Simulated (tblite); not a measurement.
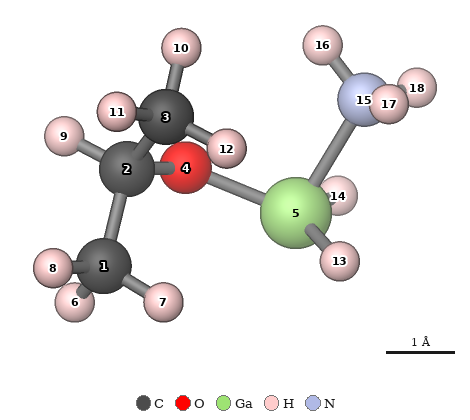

Fig. 1: The starting structure (ball-and-stick view, seen at a tilt; atoms are numbered from 1 in the order of the input). Sticks mark near contacts. Bond lengths as drawn: C–C 1.49 to 1.52 Å, C–H 1.09 to 1.13 Å, C–O 1.41 Å, Ga–H 1.57 Å, Ga–N 2.04 Å, Ga–O 1.78 Å and H–N 1.00 to 1.03 Å.

Run report: C3H12GaNO, geometry relaxation (part 1 of 4)

The run: geometry relaxation of C3H12GaNO, SMILES CC(C)[O][GaH2-][NH3+]. Method and program: GFN2-xTB geometry optimisation, gas phase (tblite 0.8.0).

## Log
```
step      E/eV     max force
  0    -564.46584    2.086
  1    -564.58270    0.796
  2    -564.62117    0.694
  3    -564.70556    0.860
  4    -564.76651    0.664
  5    -564.82138    0.575
  6    -564.86394    0.568
  7    -564.90337    0.492
  8    -564.92966    0.407
  9    -564.94157    0.297
 10    -564.94688    0.170
 11    -564.95013    0.140
 12    -564.95364    0.143
 13    -564.95581    0.110
 14    -564.95701    0.078
 15    -564.95787    0.072
 16    -564.95901    0.092
 17    -564.96056    0.128
 18    -564.96248    0.140
 19    -564.96453    0.123
 20    -564.96669    0.150
 21    -564.96920    0.155
 22    -564.97219    0.117
 23    -564.97530    0.130
 24    -564.97801    0.110
 25    -564.98028    0.153
 26    -564.98240    0.153
 27    -564.98431    0.105
 28    -564.98586    0.099
 29    -564.98730    0.115
 30    -564.98903    0.153
 31    -564.99113    0.145
 32    -564.99327    0.142
 33    -564.99506    0.131
 34    -564.99663    0.089
 35    -564.99840    0.109
 36    -565.00060    0.115
 37    -565.00277    0.126
 38    -565.00429    0.089
 39    -565.00526    0.072
 40    -565.00601    0.063
 41    -565.00678    0.078
 42    -565.00762    0.076
 43    -565.00846    0.085
 44    -565.00920    0.076
 45    -565.00977    0.054
 46    -565.01021    0.055
 47    -565.01068    0.065
 48    -565.01130    0.082
 49    -565.01214    0.075
 50    -565.01290    0.058
 51    -565.01343    0.047
 52    -565.01399    0.069
 53    -565.01467    0.078
 54    -565.01548    0.071
 55    -565.01621    0.067
 56    -565.01691    0.073
 57    -565.01767    0.065
 58    -565.01863    0.087
 59    -565.01956    0.090
 60    -565.02025    0.075
 61    -565.02074    0.059
 62    -565.02115    0.053
 63    -565.02153    0.053
 64    -565.02183    0.047
 65    -565.02203    0.027
 66    -565.02215    0.026
 67    -565.02224    0.025
 68    -565.02229    0.026
 69    -565.02233    0.016
 70    -565.02236    0.016
 71    -565.02239    0.014
 72    -565.02243    0.023
 73    -565.02251    0.032
 74    -565.02263    0.035
 75    -565.02280    0.032
 76    -565.02301    0.035
 77    -565.02327    0.041
 78    -565.02364    0.052
 79    -565.02413    0.064
 80    -565.02466    0.063
 81    -565.02507    0.050
 82    -565.02537    0.034
 83    -565.02560    0.031
 84    -565.02575    0.027
 85    -565.02583    0.023
 86    -565.02590    0.021
 87    -565.02599    0.026
 88    -565.02614    0.034
 89    -565.02631    0.033
 90    -565.02646    0.027
 91    -565.02655    0.016
 92    -565.02660    0.014
 93    -565.02664    0.012
 94    -565.02668    0.012
 95    -565.02671    0.012
 96    -565.02673    0.009
```

## Trajectory as extended XYZ (Å, eV, eV/Å), 45 of the 97 frames kept, from step=0 to step=96
```
18
Properties=species:S:1:pos:R:3:forces:R:3 step=0 energy=-564.46584
C    -0.7924    0.1370    1.2831   -0.8820   0.8670   0.1350
C    -0.5005   -0.6174   -0.0087    0.5610  -1.1570   1.1530
C    -0.8830    0.1300   -1.2336   -1.6270   0.8760  -0.9670
O     0.8641   -0.9865   -0.0553    0.2510   0.3540   0.1160
Ga    2.3114    0.0492   -0.0711   -0.1060  -0.1470   0.1480
H    -0.5109   -0.4370    2.1633    0.2090  -0.0310  -0.1660
H    -0.2825    1.1185    1.2939    0.0460  -0.4950  -0.0570
H    -1.8763    0.3550    1.3771    0.4510  -0.1860  -0.1540
H    -1.0521   -1.5803    0.0360   -0.0480   0.1840  -0.0970
H    -0.6633   -0.4461   -2.1329    0.1060  -0.0030   0.0680
H    -1.9900    0.3346   -1.2512    0.8910  -0.2100   0.1020
H    -0.3873    1.1011   -1.2940    0.1610  -0.0950   0.1070
H     2.1224    1.6115   -0.0529    0.2180  -0.1930   0.5430
H     3.6441   -0.7698   -0.1425   -0.2460   0.1060   0.7290
N     2.5078    0.1744   -2.0957    0.5010  -0.4470  -1.1210
H     1.9621   -0.5644   -2.5356   -0.0310   0.0310  -0.0670
H     2.2008    1.0640   -2.4462   -0.1710   0.4040  -0.4330
H     3.4830    0.0262   -2.3774   -0.2830   0.1420  -0.0390
18
Properties=species:S:1:pos:R:3:forces:R:3 step=2 energy=-564.62117
C    -0.8098    0.1525    1.2883    0.0650  -0.1370  -0.0150
C    -0.4895   -0.6364    0.0130   -0.1010   0.1850  -0.0890
C    -0.9131    0.1444   -1.2496    0.3160  -0.1760   0.2260
O     0.8714   -0.9758   -0.0505    0.0500   0.2160   0.1690
Ga    2.3090    0.0454   -0.0673    0.0060  -0.0050  -0.0030
H    -0.5058   -0.4352    2.1567    0.0740   0.0910  -0.0860
H    -0.2797    1.1063    1.2917    0.1220  -0.0850  -0.0610
H    -1.8702    0.3510    1.3725   -0.2330  -0.0030  -0.0790
H    -1.0550   -1.5790    0.0342   -0.0480  -0.0870   0.0160
H    -0.6612   -0.4454   -2.1313   -0.0090   0.0470   0.0230
H    -1.9752    0.3306   -1.2485   -0.2840   0.0280   0.0530
H    -0.3832    1.0985   -1.2909    0.0310  -0.0740   0.0660
H     2.1297    1.6049   -0.0346    0.2010  -0.1740   0.4920
H     3.6359   -0.7665   -0.1177   -0.1970   0.0650   0.6620
N     2.5146    0.1709   -2.1281   -0.0090   0.0500  -0.4890
H     1.9593   -0.5666   -2.5405   -0.1030  -0.1210  -0.2400
H     2.1975    1.0710   -2.4589   -0.0600   0.1330  -0.3810
H     3.4825    0.0292   -2.3824    0.1800   0.0480  -0.2650
18
Properties=species:S:1:pos:R:3:forces:R:3 step=4 energy=-564.76651
C    -0.8257    0.1562    1.2919    0.2420  -0.3090  -0.3300
C    -0.4877   -0.6401    0.0278   -0.3590   0.2260  -0.4660
C    -0.9203    0.1426   -1.2432    0.4800  -0.2650   0.3740
O     0.8830   -0.9396   -0.0250   -0.3770  -0.1050   0.1090
Ga    2.3073    0.0417   -0.0648    0.0900   0.2310  -0.2750
H    -0.4913   -0.4238    2.1409   -0.0430  -0.1050   0.2850
H    -0.2627    1.0832    1.2817    0.0120   0.2340  -0.0550
H    -1.8872    0.3458    1.3582   -0.1650   0.0720   0.0420
H    -1.0623   -1.5865    0.0341    0.2120   0.0360   0.0720
H    -0.6595   -0.4398   -2.1269   -0.0610  -0.0050   0.0310
H    -1.9841    0.3282   -1.2389   -0.1820   0.0370   0.0390
H    -0.3741    1.0878   -1.2792   -0.0590  -0.0220   0.0680
H     2.1621    1.5777    0.0447    0.1510   0.0330   0.3330
H     3.6044   -0.7560   -0.0108    0.0270  -0.0970   0.4170
N     2.5177    0.1785   -2.2212    0.0260  -0.1090   0.3940
H     1.9453   -0.5823   -2.5752    0.1490   0.1580  -0.2730
H     2.1890    1.0880   -2.5172    0.0250  -0.0650  -0.4120
H     3.5032    0.0381   -2.4209   -0.1690   0.0560  -0.3530
18
Properties=species:S:1:pos:R:3:forces:R:3 step=7 energy=-564.90337
C    -0.8337    0.1448    1.2779   -0.1050   0.1940   0.2330
C    -0.5095   -0.6374    0.0187    0.2140  -0.1950   0.2930
C    -0.9143    0.1300   -1.2218   -0.3230   0.2050  -0.3090
O     0.8653   -0.9091    0.0122    0.1710  -0.1700  -0.2310
Ga    2.3092    0.0566   -0.0948   -0.0430  -0.0850  -0.0850
H    -0.4848   -0.4196    2.1444   -0.2200  -0.0160  -0.0380
H    -0.2501    1.0724    1.2604   -0.2550   0.0090  -0.0480
H    -1.9070    0.3455    1.3465    0.2610   0.0380   0.1090
H    -1.0492   -1.5955    0.0402    0.0160  -0.1160  -0.0100
H    -0.6638   -0.4357   -2.1166   -0.0230  -0.0900  -0.0370
H    -1.9906    0.3255   -1.2214    0.1900   0.0030  -0.0010
H    -0.3682    1.0732   -1.2533   -0.0220   0.0750   0.0670
H     2.2225    1.5567    0.1866    0.0810   0.2470   0.0960
H     3.5695   -0.7576    0.1766   -0.0010  -0.1000   0.0890
N     2.5196    0.1870   -2.2918   -0.0110   0.0690   0.3530
H     1.9512   -0.5785   -2.6532    0.2040   0.1760  -0.1220
H     2.1868    1.0862   -2.6389    0.0860  -0.2460  -0.1480
H     3.5043    0.0554   -2.5157   -0.2170   0.0020  -0.2120
18
Properties=species:S:1:pos:R:3:forces:R:3 step=9 energy=-564.94157
C    -0.8352    0.1460    1.2817   -0.0320   0.0580   0.0880
C    -0.5094   -0.6418    0.0228    0.1670  -0.0850   0.1080
C    -0.9184    0.1319   -1.2252   -0.0700   0.0110  -0.0140
O     0.8648   -0.9143    0.0082    0.1930  -0.0600  -0.2170
Ga    2.3093    0.0596   -0.1103    0.0280  -0.0430   0.1700
H    -0.4975   -0.4212    2.1486   -0.1250   0.0190  -0.0030
H    -0.2621    1.0758    1.2521   -0.1340   0.0370   0.0160
H    -1.9011    0.3495    1.3515    0.0290   0.0420   0.0780
H    -1.0415   -1.6042    0.0426   -0.0300  -0.0750  -0.0020
H    -0.6676   -0.4400   -2.1160   -0.0190  -0.0360  -0.0420
H    -1.9874    0.3265   -1.2171   -0.0220   0.0380  -0.0260
H    -0.3697    1.0739   -1.2425   -0.0170   0.0540   0.0050
H     2.2438    1.5667    0.2299    0.0610   0.0620  -0.0070
H     3.5615   -0.7656    0.2312   -0.1040  -0.0210  -0.0250
N     2.5192    0.1920   -2.2813    0.0260   0.0410  -0.1390
H     1.9669   -0.5650   -2.6825    0.0480   0.0040   0.0330
H     2.1918    1.0699   -2.6818   -0.0010  -0.0290   0.0090
H     3.4900    0.0602   -2.5559    0.0020  -0.0150  -0.0330
18
Properties=species:S:1:pos:R:3:forces:R:3 step=11 energy=-564.95013
C    -0.8353    0.1480    1.2856    0.0380  -0.0680  -0.0660
C    -0.5017   -0.6463    0.0269   -0.0200   0.0120  -0.0940
C    -0.9205    0.1322   -1.2260    0.0730  -0.0610   0.0840
O     0.8733   -0.9204   -0.0056   -0.0190  -0.0160  -0.0960
Ga    2.3111    0.0587   -0.1034    0.0400   0.0650   0.1170
H    -0.5069   -0.4212    2.1509   -0.0430   0.0090   0.0860
H    -0.2718    1.0803    1.2526   -0.0390   0.0700   0.0380
H    -1.8985    0.3527    1.3572   -0.0570   0.0140   0.0200
H    -1.0409   -1.6086    0.0431    0.0490   0.0060   0.0220
H    -0.6695   -0.4425   -2.1179   -0.0320   0.0230   0.0250
H    -1.9884    0.3289   -1.2183   -0.0370   0.0140  -0.0010
H    -0.3719    1.0770   -1.2415   -0.0400  -0.0250  -0.0090
H     2.2484    1.5730    0.2309    0.0550  -0.0040  -0.0110
H     3.5568   -0.7689    0.2313   -0.0470  -0.0450  -0.0080
N     2.5209    0.1937   -2.2807    0.0390  -0.0030  -0.0870
H     1.9721   -0.5626   -2.6829   -0.0230  -0.0670   0.0270
H     2.1924    1.0665   -2.6845   -0.0350   0.0800  -0.0160
H     3.4876    0.0595   -2.5614    0.0970  -0.0060  -0.0310
18
Properties=species:S:1:pos:R:3:forces:R:3 step=13 energy=-564.95581
C    -0.8357    0.1462    1.2854    0.0090  -0.0310  -0.0290
C    -0.4969   -0.6503    0.0262   -0.0790   0.0460  -0.0610
C    -0.9212    0.1294   -1.2222   -0.0050  -0.0040   0.0030
O     0.8789   -0.9227   -0.0202   -0.0930   0.0360  -0.0010
Ga    2.3147    0.0627   -0.0918    0.0010   0.0580   0.0070
H    -0.5166   -0.4194    2.1573    0.0040   0.0210   0.0490
H    -0.2816    1.0858    1.2539   -0.0050   0.0030   0.0360
H    -1.9004    0.3553    1.3613   -0.0030  -0.0430  -0.0500
H    -1.0366   -1.6129    0.0452    0.0690   0.0170   0.0190
H    -0.6734   -0.4426   -2.1168   -0.0220   0.0250   0.0300
H    -1.9901    0.3308   -1.2176    0.0100  -0.0240   0.0300
H    -0.3754    1.0763   -1.2390   -0.0220  -0.0440  -0.0050
H     2.2613    1.5760    0.2432    0.0410   0.0050  -0.0140
H     3.5464   -0.7749    0.2471    0.0150  -0.0690  -0.0080
N     2.5253    0.1963   -2.2950    0.0350  -0.0060  -0.0040
H     1.9751   -0.5652   -2.6875    0.0020  -0.0200   0.0380
H     2.1905    1.0686   -2.6977    0.0030   0.0120  -0.0060
H     3.4927    0.0602   -2.5758    0.0390   0.0170  -0.0340
18
Properties=species:S:1:pos:R:3:forces:R:3 step=15 energy=-564.95787
C    -0.8361    0.1444    1.2844   -0.0260   0.0240   0.0350
C    -0.4989   -0.6496    0.0239   -0.0010   0.0110   0.0430
C    -0.9227    0.1284   -1.2207   -0.0600   0.0250  -0.0310
O     0.8766   -0.9202   -0.0251   -0.0010   0.0660   0.0050
Ga    2.3160    0.0669   -0.0875   -0.0100  -0.0220  -0.0260
H    -0.5199   -0.4172    2.1617    0.0060   0.0190  -0.0120
H    -0.2854    1.0873    1.2560   -0.0050  -0.0270   0.0220
H    -1.9015    0.3536    1.3596    0.0040  -0.0480  -0.0510
H    -1.0313   -1.6143    0.0470    0.0180  -0.0120   0.0030
H    -0.6761   -0.4414   -2.1150   -0.0100  -0.0080  -0.0150
H    -1.9907    0.3302   -1.2152   -0.0260  -0.0160   0.0250
H    -0.3775    1.0738   -1.2378    0.0030   0.0050  -0.0040
H     2.2701    1.5772    0.2503    0.0350   0.0310  -0.0140
H     3.5421   -0.7810    0.2569   -0.0010  -0.0500  -0.0220
N     2.5290    0.1975   -2.3030    0.0260   0.0060   0.0240
H     1.9767   -0.5671   -2.6884    0.0300   0.0120   0.0450
H     2.1902    1.0696   -2.7056    0.0230  -0.0350   0.0050
H     3.4968    0.0619   -2.5853   -0.0040   0.0210  -0.0320
18
Properties=species:S:1:pos:R:3:forces:R:3 step=17 energy=-564.96056
C    -0.8377    0.1434    1.2856   -0.0360   0.0320   0.0360
C    -0.5022   -0.6465    0.0231    0.0790  -0.0300   0.0680
C    -0.9285    0.1288   -1.2211   -0.0360   0.0020   0.0110
O     0.8729   -0.9118   -0.0320    0.1040   0.0730   0.0170
Ga    2.3172    0.0703   -0.0840    0.0290  -0.0640  -0.0430
H    -0.5235   -0.4131    2.1672    0.0050  -0.0120  -0.0440
H    -0.2909    1.0879    1.2621    0.0030  -0.0050  -0.0040
H    -1.9029    0.3466    1.3527   -0.0560  -0.0170  -0.0120
H    -1.0228   -1.6162    0.0496   -0.0440  -0.0210  -0.0080
H    -0.6807   -0.4406   -2.1143   -0.0200  -0.0270  -0.0330
H    -1.9948    0.3281   -1.2104   -0.0850   0.0120  -0.0010
H    -0.3807    1.0714   -1.2381   -0.0020   0.0480  -0.0080
H     2.2818    1.5826    0.2505    0.0350   0.0150  -0.0100
H     3.5387   -0.7942    0.2572   -0.0440  -0.0080  -0.0290
N     2.5363    0.1987   -2.3054    0.0190   0.0110   0.0420
H     1.9813   -0.5687   -2.6812    0.0370   0.0110   0.0390
H     2.1920    1.0679   -2.7091    0.0170  -0.0310   0.0050
H     3.5018    0.0654   -2.5962   -0.0070   0.0100  -0.0250
18
Properties=species:S:1:pos:R:3:forces:R:3 step=20 energy=-564.96669
C    -0.8457    0.1436    1.2908   -0.0120  -0.0280  -0.0550
C    -0.5001   -0.6423    0.0267    0.0170   0.0020  -0.0460
C    -0.9461    0.1294   -1.2194    0.0370  -0.0320   0.0550
O     0.8769   -0.8829   -0.0466    0.0380   0.0060   0.0750
Ga    2.3277    0.0734   -0.0813    0.1200   0.0620  -0.0650
H    -0.5326   -0.4067    2.1757   -0.0150  -0.0600  -0.0360
H    -0.3052    1.0911    1.2770   -0.0240   0.0260  -0.0450
H    -1.9150    0.3277    1.3358   -0.0500   0.0350   0.0620
H    -1.0070   -1.6215    0.0552   -0.0140   0.0360  -0.0060
H    -0.6972   -0.4413   -2.1149   -0.0700   0.0090   0.0450
H    -2.0152    0.3245   -1.1998    0.0110   0.0080  -0.0150
H    -0.3926    1.0714   -1.2413   -0.0930   0.0030  -0.0080
H     2.3143    1.5966    0.2425    0.0450  -0.0830  -0.0030
H     3.5254   -0.8284    0.2449   -0.0350   0.0220  -0.0080
N     2.5582    0.2023   -2.3011    0.0190   0.0050   0.0070
H     1.9985   -0.5720   -2.6535    0.0260  -0.0180   0.0260
H     2.1985    1.0609   -2.7119   -0.0180   0.0200   0.0100
H     3.5144    0.0743   -2.6226    0.0190  -0.0130   0.0060
18
Properties=species:S:1:pos:R:3:forces:R:3 step=22 energy=-564.97219
C    -0.8560    0.1429    1.2917    0.0020  -0.0300  -0.0440
C    -0.4946   -0.6400    0.0289   -0.0770   0.0590  -0.0540
C    -0.9601    0.1275   -1.2133    0.0110   0.0040  -0.0180
O     0.8868   -0.8545   -0.0490   -0.0830  -0.0260   0.0720
Ga    2.3483    0.0799   -0.0880    0.0420   0.0970  -0.0510
H    -0.5411   -0.4071    2.1767   -0.0420  -0.0450  -0.0350
H    -0.3191    1.0943    1.2838   -0.0830  -0.0100  -0.0500
H    -1.9308    0.3147    1.3267    0.0690   0.0360   0.0770
H    -0.9963   -1.6237    0.0589    0.0730   0.0510  -0.0110
H    -0.7182   -0.4418   -2.1120   -0.0580   0.0080   0.0470
H    -2.0324    0.3220   -1.1914    0.1090  -0.0310   0.0270
H    -0.4109    1.0726   -1.2438   -0.1050  -0.0150  -0.0020
H     2.3491    1.5997    0.2413    0.0570  -0.0720   0.0010
H     3.5087   -0.8547    0.2411    0.0520  -0.0100   0.0090
N     2.5787    0.2069   -2.3000    0.0140   0.0000  -0.0520
H     2.0165   -0.5760   -2.6299    0.0190  -0.0230   0.0240
H     2.2026    1.0556   -2.7176   -0.0260   0.0230   0.0280
H     3.5262    0.0814   -2.6479    0.0250  -0.0150   0.0320
```

Cost: the GFN2-xTB geometry optimisation behind this (18 atoms in its input) took 1.8 s of wall time on one thread of AMD EPYC 7R43. The host was shared, so the time is rough.
